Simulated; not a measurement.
# Cooling As2Se3 (160 atoms) from the melt by DFT dynamics, part 4 of 4

What local order forms when As2Se3 (160 atoms) is quenched by DFT dynamics?

Kohn-Sham DFT, PBE+D3(BJ), PAW (set soft_2, large core), plane waves.

The cell: 64 As and 96 Se. Only the Γ point is sampled, in a cell whose shortest periodic width is 16 Å.

So far, density (g/cm³): step 5 (structure statistics late in the run) 4.60.

## 7. Held at 300 K

A hold at room temperature samples the structure of the quenched cell.

Input file input.yaml:

```yaml
crystal:
  lattice:
    - [16.4652, 0.0, 0.0]
    - [0.0, 16.4652, 0.0]
    - [0.0, 0.0, 16.4652]
  atoms:
    - { symbol: As, position: [0.00987, 0.33226, 0.16145] }
    - { symbol: As, position: [0.271, 0.06957, 0.176] }
    - { symbol: As, position: [0.1182, 0.63419, 0.61379] }
    - { symbol: As, position: [0.10755, 0.06766, 0.15515] }
    - { symbol: As, position: [0.26165, 0.68224, 0.47648] }
    - { symbol: As, position: [0.30078, 0.15011, 0.68483] }
    - { symbol: As, position: [0.54743, 0.51226, 0.80276] }
    - { symbol: As, position: [0.74101, 0.69253, 0.79426] }
    - { symbol: As, position: [0.18271, 0.69054, 0.80938] }
    - { symbol: As, position: [0.9474, 0.29255, 0.55766] }
    - { symbol: As, position: [0.90097, 0.63836, 0.39656] }
    - { symbol: As, position: [0.99347, 0.71044, 0.18882] }
    - { symbol: As, position: [0.32142, 0.84747, 0.32958] }
    - { symbol: As, position: [0.07321, 0.67411, 0.91197] }
    - { symbol: As, position: [0.41294, 0.08717, 0.3377] }
    - { symbol: As, position: [0.74214, 0.08424, 0.73214] }
    - { symbol: As, position: [0.04143, 0.3481, 0.36719] }
    - { symbol: As, position: [0.80638, 0.35471, 0.29406] }
    - { symbol: As, position: [0.13771, 0.59781, 0.12433] }
    - { symbol: As, position: [0.23613, 0.4226, 0.43163] }
    - { symbol: As, position: [0.69461, 0.9375, 0.77497] }
    - { symbol: As, position: [0.74895, 0.64384, 0.38928] }
    - { symbol: As, position: [0.30543, 0.90606, 0.47083] }
    - { symbol: As, position: [0.44083, 0.9827, 0.48547] }
    - { symbol: As, position: [0.40547, 0.54964, 0.74128] }
    - { symbol: As, position: [0.4087, 0.93841, 0.92574] }
    - { symbol: As, position: [0.38428, 0.43994, 0.64041] }
    - { symbol: As, position: [0.47061, 0.86998, 0.3385] }
    - { symbol: As, position: [0.45244, 0.6566, 0.64585] }
    - { symbol: As, position: [0.59561, 0.59006, 0.60036] }
    - { symbol: As, position: [0.96445, 0.04426, 0.47694] }
    - { symbol: As, position: [0.09646, 0.42401, 0.24009] }
    [... 122 atom lines left out ...]
    - { symbol: Se, position: [0.56482, 0.87669, 0.56215] }
    - { symbol: Se, position: [0.9167, 0.72805, 0.68447] }
    - { symbol: Se, position: [0.35204, 0.59143, 0.56664] }
    - { symbol: Se, position: [0.12684, 0.0605, 0.91162] }
    - { symbol: Se, position: [0.92304, 0.19029, 0.86545] }
    - { symbol: Se, position: [0.80048, 0.75611, 0.45786] }
kpoints:
  mp_grid: { grid: [1, 1, 1] }
hamiltonian:
  xc: pbe
  pseudopotentials: { kind: paw, core: large }
  dispersion: d3bj
scf:
  occupations: { method: fermi_dirac, width: 0.05 }
output:
  forces: true
md:
  timestep: 3
  n_steps: 70
  ensemble: nvt_nose_hoover
  temperature: 300
  initial_velocities: maxwell_boltzmann
  seed: 6887
```

Command:

```sh
$ dft run input.yaml --threads 32 --pin off --max-ram 92160MiB --backend cuda --events-out ev --progress --plain --runs-dir out --max-vram 78GiB
```

Numbers of over 12 decimals in the logs are rounded to 6 here.

The program printed:

```text
[...]
Crystal: 160 atoms, lattice volume = 4463.762 Å³
Basis set: ecut = 420 eV, 87391 PW (Γ), exchange–correlation on 240×240×240 points (8 copies of the dense FFT grid, shifted against one another)
Bands: 928, of which v1, the nominal top of the filled ones, is band 768 counted from 1 (767 counted from 0)
Symmetry: 1 space group operations
k-points: 1
[...]
SCF iter   1: F=—  HF=-558371.609279 eV  |F-HF|=—  |Δ(HF+E_count)|=         —  Δρ=3.29e-2  dr2=5.37e2  ethr=3.10e-3  ⟨swp⟩=8.0  Hψ=4144  notcnv=0
[...]
SCF iter   2: F=—  HF=-558345.824733 eV  |F-HF|=—  |Δ(HF+E_count)|=    2.58e1  Δρ=2.05e-2  dr2=5.62e1  ethr=3.10e-3  ⟨swp⟩=6.0  Hψ=2418  notcnv=0  defer=87
[...]
SCF iter  19: F=-558333.763700 eV  HF=-558333.763700 eV  |F-HF|=4.85e-8  |Δ(HF+E_count)|=   1.71e-8  Δρ=7.33e-7  dr2=6.14e-8  ethr=6.51e-12  ⟨swp⟩=4.0  Hψ=2659  notcnv=0
SCF 1 converged in 19 iterations: F = -558333.763700 eV  dr2 = 6.14e-8
[...]
md step     0: t =     0.00 fs  T =   300.0 K  F+E_penalty+E_count = -558333.76370043 eV  E_kin = 6.165702 eV  conserved = -558327.59799848 eV  (19 SCF iters)
[... from here on, the SCF cycles and remarks between the steps are left out ...]
md step     1: t =     3.00 fs  T =   300.9 K  F+E_penalty+E_count = -558333.78152651 eV  E_kin = 6.183425 eV  conserved = -558327.59809716 eV  (10 SCF iters)
md step     6: t =    18.00 fs  T =   317.6 K  F+E_penalty+E_count = -558334.13030883 eV  E_kin = 6.528082 eV  conserved = -558327.59963283 eV  (4 SCF iters)
md step    11: t =    33.00 fs  T =   335.1 K  F+E_penalty+E_count = -558334.51039147 eV  E_kin = 6.886678 eV  conserved = -558327.60018850 eV  (4 SCF iters)
md step    16: t =    48.00 fs  T =   342.2 K  F+E_penalty+E_count = -558334.71557852 eV  E_kin = 7.032766 eV  conserved = -558327.59987984 eV  (4 SCF iters)
md step    21: t =    63.00 fs  T =   343.7 K  F+E_penalty+E_count = -558334.85684301 eV  E_kin = 7.063635 eV  conserved = -558327.60039857 eV  (4 SCF iters)
md step    26: t =    78.00 fs  T =   336.4 K  F+E_penalty+E_count = -558334.86942723 eV  E_kin = 6.913877 eV  conserved = -558327.60042039 eV  (4 SCF iters)
md step    31: t =    93.00 fs  T =   325.9 K  F+E_penalty+E_count = -558334.85074643 eV  E_kin = 6.697762 eV  conserved = -558327.59976211 eV  (4 SCF iters)
md step    36: t =   108.00 fs  T =   322.5 K  F+E_penalty+E_count = -558334.99231801 eV  E_kin = 6.628886 eV  conserved = -558327.60088697 eV  (4 SCF iters)
md step    41: t =   123.00 fs  T =   315.1 K  F+E_penalty+E_count = -558335.03482400 eV  E_kin = 6.476720 eV  conserved = -558327.60033197 eV  (4 SCF iters)
md step    46: t =   138.00 fs  T =   313.4 K  F+E_penalty+E_count = -558335.15781400 eV  E_kin = 6.441458 eV  conserved = -558327.59940704 eV  (3 SCF iters)
md step    51: t =   153.00 fs  T =   330.1 K  F+E_penalty+E_count = -558335.63167645 eV  E_kin = 6.785020 eV  conserved = -558327.60094896 eV  (4 SCF iters)
md step    53: t =   159.00 fs  T =   337.2 K  F+E_penalty+E_count = -558335.82639699 eV  E_kin = 6.930600 eV  conserved = -558327.60179808 eV  (3 SCF iters)
md step    54: t =   162.00 fs  T =   339.6 K  F+E_penalty+E_count = -558335.90017134 eV  E_kin = 6.979922 eV  conserved = -558327.60211532 eV  (4 SCF iters)
md step    55: t =   165.00 fs  T =   340.9 K  F+E_penalty+E_count = -558335.95186972 eV  E_kin = 7.007179 eV  conserved = -558327.60232207 eV  (4 SCF iters)
md step    56: t =   168.00 fs  T =   341.1 K  F+E_penalty+E_count = -558335.97886547 eV  E_kin = 7.009754 eV  conserved = -558327.60240163 eV  (4 SCF iters)
md step    57: t =   171.00 fs  T =   340.0 K  F+E_penalty+E_count = -558335.98058289 eV  E_kin = 6.987121 eV  conserved = -558327.60234934 eV  (4 SCF iters)
md step    58: t =   174.00 fs  T =   337.7 K  F+E_penalty+E_count = -558335.95854960 eV  E_kin = 6.940891 eV  conserved = -558327.60217259 eV  (4 SCF iters)
md step    59: t =   177.00 fs  T =   334.5 K  F+E_penalty+E_count = -558335.91624919 eV  E_kin = 6.874656 eV  conserved = -558327.60189150 eV  (3 SCF iters)
md step    60: t =   180.00 fs  T =   330.6 K  F+E_penalty+E_count = -558335.85879152 eV  E_kin = 6.793638 eV  conserved = -558327.60153591 eV  (10 SCF iters)
md step    61: t =   183.00 fs  T =   326.2 K  F+E_penalty+E_count = -558335.79243654 eV  E_kin = 6.704201 eV  conserved = -558327.60114199 eV  (4 SCF iters)
md step    62: t =   186.00 fs  T =   321.8 K  F+E_penalty+E_count = -558335.72402250 eV  E_kin = 6.613268 eV  conserved = -558327.60074843 eV  (3 SCF iters)
md step    63: t =   189.00 fs  T =   317.6 K  F+E_penalty+E_count = -558335.66035801 eV  E_kin = 6.527702 eV  conserved = -558327.60039229 eV  (4 SCF iters)
md step    64: t =   192.00 fs  T =   314.0 K  F+E_penalty+E_count = -558335.60764533 eV  E_kin = 6.453727 eV  conserved = -558327.60010370 eV  (4 SCF iters)
md step    65: t =   195.00 fs  T =   311.2 K  F+E_penalty+E_count = -558335.57099448 eV  E_kin = 6.396441 eV  conserved = -558327.59990272 eV  (5 SCF iters)
md step    66: t =   198.00 fs  T =   309.4 K  F+E_penalty+E_count = -558335.55407140 eV  E_kin = 6.359460 eV  conserved = -558327.59980232 eV  (4 SCF iters)
md step    67: t =   201.00 fs  T =   308.7 K  F+E_penalty+E_count = -558335.55890203 eV  E_kin = 6.344731 eV  conserved = -558327.59980610 eV  (4 SCF iters)
md step    68: t =   204.00 fs  T =   309.1 K  F+E_penalty+E_count = -558335.58582829 eV  E_kin = 6.352492 eV  conserved = -558327.59990808 eV  (4 SCF iters)
md step    69: t =   207.00 fs  T =   310.5 K  F+E_penalty+E_count = -558335.63358937 eV  E_kin = 6.381349 eV  conserved = -558327.60009870 eV  (4 SCF iters)
md step    70: t =   210.00 fs  T =   312.8 K  F+E_penalty+E_count = -558335.69949160 eV  E_kin = 6.428459 eV  conserved = -558327.60036611 eV  (11 SCF iters)
SCF converged after 11 iterations
Free energy (F): -558335.699492 eV
[...]
Internal energy: -558335.446740 eV  (E = F + TS)
E sigma→0 (E₀):  -558335.573116 eV
Entropy (-TS):   -0.252751 eV (-1.580 meV/atom)
Fermi energy:    5.557056 eV
[...]
--- Forces (eV/Å), atoms counted from 1 ---
[... 160 lines of forces left out ...]
  max |Σ_I F_I| component: 1.90e-5 eV/Å
--- MD trajectory: 70 steps, t = 0.0 → 210.0 fs ---
[...]
conserved energy: peak-to-peak 4.403e-3 eV (2.752e-5 eV/atom) over 210.0 fs
```

The job ended after 2.3 min (1 × NVIDIA GB200 with 32 threads of Arm Neoverse V2, shared host; peak memory 1.8 GiB).

That memory is the host's.

Rows from the run:

```csv
time (fs),T (K),potential (meV/atom),conserved (meV/atom)
0.0,300,0.0,0.00
15.0,313,-1.7,-0.01
27.0,329,-3.9,-0.01
42.0,340,-5.5,-0.01
57.0,344,-6.5,-0.01
69.0,342,-7.0,-0.02
84.0,332,-6.8,-0.01
99.0,324,-7.1,-0.01
111.0,322,-7.8,-0.02
126.0,314,-8.0,-0.01
141.0,316,-9.2,-0.01
153.0,330,-11.7,-0.02
168.0,341,-13.8,-0.03
183.0,326,-12.7,-0.02
195.0,311,-11.3,-0.01
210.0,313,-12.1,-0.01
```

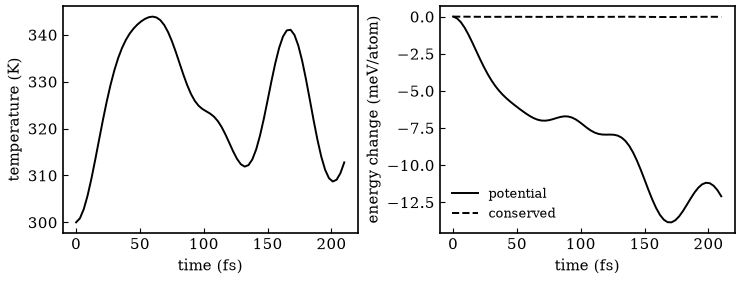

Temperature and energies against time.

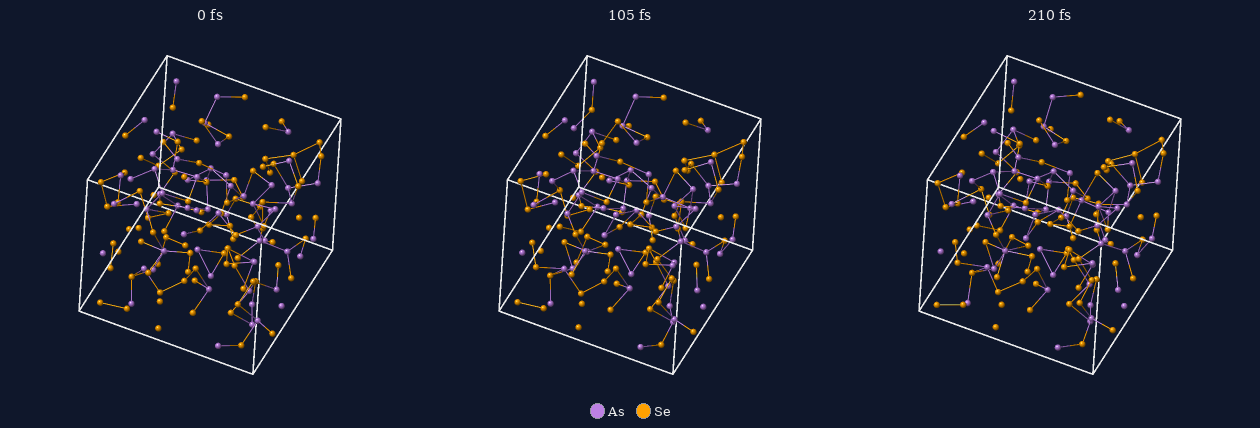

3 frames of the run. Bonds to atoms that aren't drawn are left out.

Mean square displacement from the first frame to the last: As 0.14 Å², Se 0.16 Å².

Mean square displacement against time lag:

```csv
time lag (fs),As (Å²),Se (Å²)
3.0,9.6e-5,9.3e-5
9.0,8.6e-4,8.4e-4
18.0,0.00339,0.00331
27.0,0.00743,0.00730
30.0,0.00907,0.00894
39.0,0.0147,0.0146
48.0,0.0212,0.0213
57.0,0.0280,0.0287
66.0,0.0350,0.0366
75.0,0.0419,0.0447
78.0,0.0441,0.0474
87.0,0.0505,0.0555
96.0,0.0565,0.0634
105.0,0.0622,0.0712
```

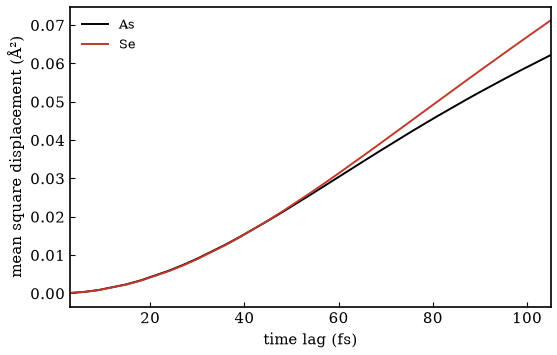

Mean square displacement against time lag.

Over the second half of 210 fs the temperature averages 322 K with swings of 10 K r.m.s. The conserved energy stays within 0.028 meV/atom, peak to peak. From first frame to last Se has the largest mean square displacement, 0.16 Å² at the end; the farthest move is 0.89 Å. The run spans 0.21 ps, too short for its means to be equilibrium values.

## 8. Structure statistics late in the run

The g(r) is a mean over the second half.

Density 4.60 g/cm³, 27.90 Å³ an atom.

Mean of 13 frames. Pair distribution functions g(r), in bins of 0.2 Å:

```csv
r (Å),total,Se-Se,Se-As,As-As
2.10,0.01,0.04,0.00,0.00
2.30,0.98,1.02,1.22,0.18
2.50,2.65,0.96,3.67,3.38
2.70,0.64,0.21,0.77,1.26
2.90,0.41,0.31,0.55,0.19
3.10,0.75,0.67,0.92,0.46
3.30,1.01,1.14,1.02,0.70
3.50,1.24,1.53,1.15,0.87
3.70,1.56,1.90,1.38,1.28
3.90,1.54,1.51,1.43,1.90
4.10,1.16,1.27,1.07,1.17
4.30,0.86,0.83,0.86,0.95
4.50,0.76,0.83,0.71,0.78
4.70,0.75,0.70,0.84,0.64
4.90,0.74,0.66,0.75,0.86
5.10,0.73,0.74,0.77,0.62
5.30,1.01,1.12,0.96,0.87
5.50,1.16,1.30,1.09,1.02
5.70,1.16,1.17,1.17,1.08
5.90,1.10,0.96,1.19,1.14
6.10,1.00,0.99,0.98,1.08
6.30,0.94,0.94,0.92,0.97
6.50,0.96,0.84,0.98,1.14
6.70,0.97,0.98,0.96,1.01
6.90,1.10,1.06,1.12,1.08
7.10,1.04,1.10,1.01,1.03
7.30,1.02,1.10,0.94,1.08
7.50,0.96,1.02,0.91,0.96
```

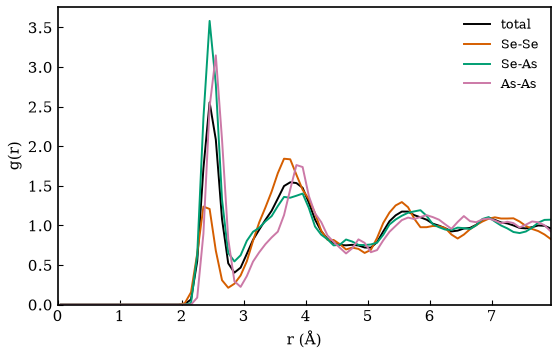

Pair distribution functions, lightly smoothed.

## 9. Outcome

```yaml
mean_temperature_second_half_liquid_at_1200_k: 1188 K
temperature_swing_second_half_liquid_at_1200_k: 109.4 K
mean_pressure_second_half_liquid_at_1200_k: 0.1906 GPa
slope_of_the_conserved_energy_against_time_by_least_squares_liquid_at_1200_k: -0.0581 meV/atom/ps
mean_temperature_second_half_held_at_300_k: 322 K
temperature_swing_second_half_held_at_300_k: 10.28 K
slope_of_the_conserved_energy_against_time_by_least_squares_held_at_300_k: -0.0488 meV/atom/ps
wall_time_of_the_5_dft_runs: 33 min
```

**Reading.** Melting at 1600 K: by the end of the lags followed (0.36 ps), the least mobile element has a mean square displacement of 1.2 Å², too little over such short lags to show that the memory of the start is lost. Liquid at 1200 K: by the end of the lags followed (0.32 ps), the least mobile element has a mean square displacement of 1.4 Å², too little over such short lags to show that the memory of the start is lost. Quench from 1200 to 300 K: the potential energy falls by 178 meV/atom from the first block (1169 K) to the last (345 K); harmonic vibrations alone would give 106 meV/atom, and the rest comes from structural change and anharmonicity.

Calculation beside experiment:

```csv
quantity,measured,this cell,difference,method of the measurement
"nearest As–Se distance, glass",2.37 Å,2.47 Å,+4.2 %,AXS+RMC
```

The cell differs from the measured distances by up to 4.2 %. Distances of this cell are positions of the first main peak of g(r), or bond means where the peak is narrow; means over all bonds within a cutoff lie farther out for broad shells. The structures come from short DFT dynamics in a small cell, at a density set beforehand until any relaxation of the cell. Our coordination numbers hang on a cutoff, and experiments count neighbours in their own ways.

[Logs are printed without paths, hosts, clocks, repeated set-up lines and the standing remarks that a program may print on its own settings, such as how far it seeks lower states.]

[Hosts, paths, dates, database ids (printed as entryN), source tags and the programs' standing remarks are cut or masked in the printed files.]
